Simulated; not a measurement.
# Layer-resolved density of states of I/Au(110)

The density of states of I/Au(110), projected onto the atoms of each layer (PBE, 4 × 5 k-points in the plane). Symbols along the top name the layers, the dashed line is the Fermi level. The brightest or darkest 1 % of values share one colour.

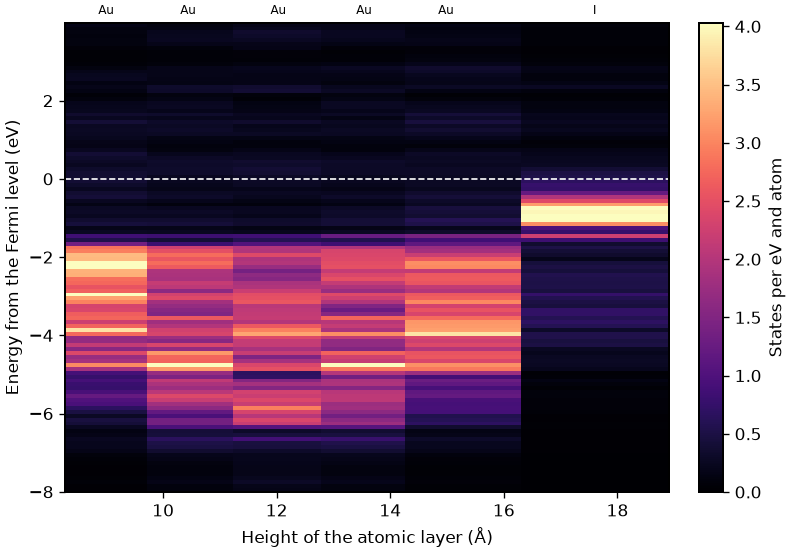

Within 1 eV of the Fermi level the I layer at 17.6 Å has the most states, 1.37 per eV and atom, and the Au layers at 10.4, 12.0 and 13.5 Å the fewest, 0.23. There is one I atom to 23.5 Å² of surface. I sits on the upper face alone, on top of metal atoms; whether it would rather sit elsewhere isn't told here. The lower face is bare. Spin–orbit coupling is left out.

Unless a measurement is named, the values are calculated.

Measured cost: 13 min on 4 threads of Arm Neoverse V1, shared host (relaxation of atoms and DOS, PBE, Au10I, 22 atoms, k-mesh 4×5×1, cutoff 420 eV).
